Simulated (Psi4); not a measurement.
**C2H6Be (BeMe2): wB97M-V/6-311+G(d,p)**

Aim: the energy change on altering one bond length of C2H6Be (BeMe2) at wB97M-V/6-311+G**, from 2 runs. 

Program for the calculation: Psi4 1.11.

1 further run of the same task is left out (it didn't finish).

## 1. The molecule

C2H6Be: 9 atoms, total charge 0, spin state singlet. As SMILES, `[CH3][Be][CH3]`. The shape comes from GFN2-xTB, which is rough for such elements, and wasn't checked as a minimum.

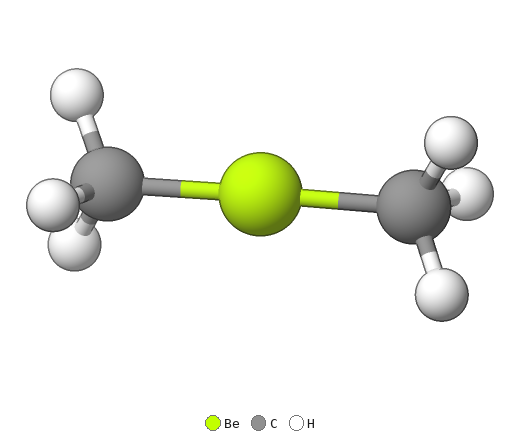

The structure, seen from a chosen angle (beryllium green, carbon grey, hydrogen white).

## 2. The energy at wB97M-V/6-311+G(d,p)

Contents of run_ase.py:

```python
import numpy as np
from ase.calculators.psi4 import Psi4
from ase import Atoms

a = Atoms(['Be', 'C', 'H', 'H', 'H', 'C', 'H', 'H', 'H'], positions=[
    [0.008510, 0.018740, 0.000650],
    [-0.002660, -0.011300, 1.725210],
    [-0.430930, 0.877970, 2.187650],
    [0.985420, -0.104880, 2.177250],
    [-0.573860, -0.840100, 2.144860],
    [0.004860, 0.017210, -1.725380],
    [-0.992910, 0.014990, -2.165590],
    [0.500080, -0.848640, -2.166390],
    [0.501490, 0.876000, -2.178250],
])
calc = Psi4(atoms=a, method='wb97m-v', basis='6-311+G**', memory='1600MB', num_threads=1, charge=0, multiplicity=1, label='calc', reference='rks')
calc.psi4.set_options({'puream': True, 'e_convergence': 1e-09, 'd_convergence': 1e-08, 'scf_type': 'pk', 'dft_radial_points': 99, 'dft_spherical_points': 590})
a.calc = calc

print(f'energy: {a.get_potential_energy():.6f} eV')
```

Command:

```bash
$ python run_ase.py
```

calc.dat:

```text
[...]
  Running in c1 symmetry.
[...]
  Nuclear repulsion =   50.655536171900344
[...]
  Multiplicity = 1
[...]
  Nalpha       = 11
  Nbeta        = 11
[...]
    Number of basis functions: 102
[...]
   @RKS iter   1:   -94.13864733670601   -6.93006e-01   8.73300e-03 ADIIS/DIIS
[...]
   @RKS iter  10:   -94.52993852621017   -1.00897e-11   3.05627e-09 DIIS
[...]
    Orbital Energies [Eh]
    ---------------------
    Doubly Occupied:
       1A    -10.296514     2A    -10.296435     3A     -4.140178
       4A     -0.785916     5A     -0.783905     6A     -0.480685
       7A     -0.480601     8A     -0.472809     9A     -0.472717
      10A     -0.419728    11A     -0.383852
[...]
  @RKS Final Energy:   -94.52993852621017
   => Energetics <=
    Nuclear Repulsion Energy =             50.6555361719003443
    One-Electron Energy =                -225.6602690973932965
    Two-Electron Energy =                  91.2142728837613106
    DFT Exchange-Correlation Energy =     -10.8287604780783600
    Empirical Dispersion Energy =           0.0000000000000000
    VV10 Nonlocal Energy =                  0.0892819935998431
    Total Energy =                        -94.5299385262101737
[...]
 Multipole Moments:
 ------------------------------------------------------------------------------------
     Multipole            Electronic (a.u.)      Nuclear  (a.u.)        Total (a.u.)
 ------------------------------------------------------------------------------------
 L = 1.  Multiply by 2.5417464519 to convert [e a0] to [Debye]
 Dipole X            :          0.0337918           -0.0292109            0.0045808
 Dipole Y            :          0.0758366           -0.0667324            0.0091042
 Dipole Z            :          0.0028742           -0.0014620            0.0014123
 Magnitude           :                                                    0.0102890
[...]
```

The script printed:

```text
energy: -2572.290648 eV
```

It took 2.8 min on 1 thread of AMD EPYC 7R43 (Zen 3), shared host; peak memory 0.89 GiB.

## 3. The distorted shape

Contents of job.py:

```python
import psi4

psi4.set_memory('1600 MB')
psi4.set_num_threads(1)
psi4.core.set_output_file('c2h6be.out', False)

m = psi4.geometry("""
Be
C 1 2.5873
H 2 1.089985 1 114.36356
H 2 1.090596 3 104.48539 1 125.58443
H 2 1.090543 3 104.53563 4 109.48433
C 1 1.726035 5 160.58362 2 179.42234
H 6 1.090566 1 113.92799 5 55.75639
H 6 1.090609 7 104.51289 1 124.85788
H 6 1.090529 7 104.51472 8 109.52977
symmetry c1
""")

psi4.set_options({
    'basis': '6-311+G**',
    'puream': True,
    'e_convergence': 1e-09,
    'd_convergence': 1e-08,
    'scf_type': 'pk',
    'dft_radial_points': 99,
    'dft_spherical_points': 590,
})

E, wfn = psi4.energy("wb97m-v", molecule=m, return_wfn=True)
print(f'wb97m-v energy: {E:.10f} Eh')
```

Command:

```bash
$ python job.py
```

c2h6be.out:

```text
[...]
  Running in c1 symmetry.
[...]
  Nuclear repulsion =   45.446829696967235
[...]
  Multiplicity = 1
[...]
  Nalpha       = 11
  Nbeta        = 11
[...]
    Number of basis functions: 102
[...]
   @RKS iter   1:   -94.00616859252456   -7.78563e-01   8.79710e-03 ADIIS/DIIS
[...]
   @RKS iter  11:   -94.43788470388418   -4.17799e-12   3.13046e-09 DIIS
[...]
    Orbital Energies [Eh]
    ---------------------
    Doubly Occupied:
       1A    -10.318079     2A    -10.314105     3A     -4.223249
       4A     -0.804972     5A     -0.759379     6A     -0.495680
       7A     -0.495609     8A     -0.456995     9A     -0.456778
      10A     -0.432971    11A     -0.319891
[...]
  @RKS Final Energy:   -94.43788470388418
   => Energetics <=
    Nuclear Repulsion Energy =             45.4468296969672352
    One-Electron Energy =                -214.9853100376813018
    Two-Electron Energy =                  85.7436235324736913
    DFT Exchange-Correlation Energy =     -10.7327481329932812
    Empirical Dispersion Energy =           0.0000000000000000
    VV10 Nonlocal Energy =                  0.0897202373494810
    Total Energy =                        -94.4378847038841798
[...]
 Multipole Moments:
 ------------------------------------------------------------------------------------
     Multipole            Electronic (a.u.)      Nuclear  (a.u.)        Total (a.u.)
 ------------------------------------------------------------------------------------
 L = 1.  Multiply by 2.5417464519 to convert [e a0] to [Debye]
 Dipole X            :         -0.0587795            0.0549903           -0.0037892
 Dipole Y            :         -0.0505665            0.0477975           -0.0027690
 Dipole Z            :         -1.5923108            0.8767914           -0.7155194
 Magnitude           :                                                    0.7155348
[...]
```

Standard output:

```text
wb97m-v energy: -94.4378847039 Eh
```

Run time: 3.1 min. Hardware: 1 thread of AMD EPYC 7R43 (Zen 3), shared host; peak memory 0.88 GiB.

## 4. Summary of results

Level: wB97M-V/6-311+G**.

| quantity | value |
| --- | --- |
| first shape: total energy | -94.52994 Eh |
| first shape: dipole moment | 0.03 D |
| first shape: HOMO energy | -10.45 eV |
| first shape: LUMO energy | 0.28 eV |
| first shape: HOMO–LUMO gap | 10.73 eV |
| distorted shape: total energy | -94.43788 Eh |
| distorted shape: dipole moment | 1.82 D |
| distorted shape: HOMO energy | -8.70 eV |
| distorted shape: LUMO energy | 0.07 eV |
| distorted shape: HOMO–LUMO gap | 8.78 eV |
| energy change with the Be1–C2 bond stretched from 1.725 to 2.587 Å | 2.505 eV |

**Reading.** With the Be1–C2 bond stretched from 1.725 to 2.587 Å the energy rises by 2.50 eV (58 kcal/mol). The first shape isn't relaxed at this level, so the change isn't measured from a minimum.
